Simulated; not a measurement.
# Bands of Ge(111)-(1x1)-Br, top site, H below along high-symmetry lines

Ge(111)-(1x1)-Br, top site, H below as a slab 18 Å thick, with a = 4.002 Å in the plane. These bands were taken from an LDA calculation by the program (a plane-wave cutoff of 420 eV and 12 × 12 × 1 k-points). Zero is the top of the valence band.

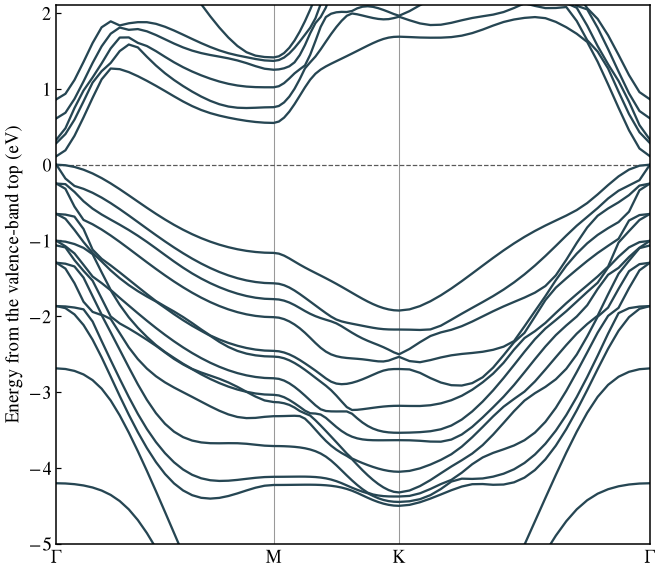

Both band edges lie at Γ on this path. The gap is 0.11 eV and direct on this path, to within 0.01 eV. Its gap isn't that of the bulk: the slab is thin and has surfaces. Spin–orbit coupling isn't included.

| point | highest filled (eV) | lowest empty (eV) | difference (eV) |
| --- | --- | --- | --- |
| Γ | 0.00 | 0.11 | 0.11 |
| M | −1.16 | 0.55 | 1.71 |
| K | −1.92 | 1.69 | 3.61 |

Measured cost: 78 s on 4 threads of Intel Xeon Platinum 8488C (Sapphire Rapids), shared host (SCF, bands and DOS, LDA, Ge10HBr, 12 atoms, k-mesh 12×12×1, cutoff 420 eV).
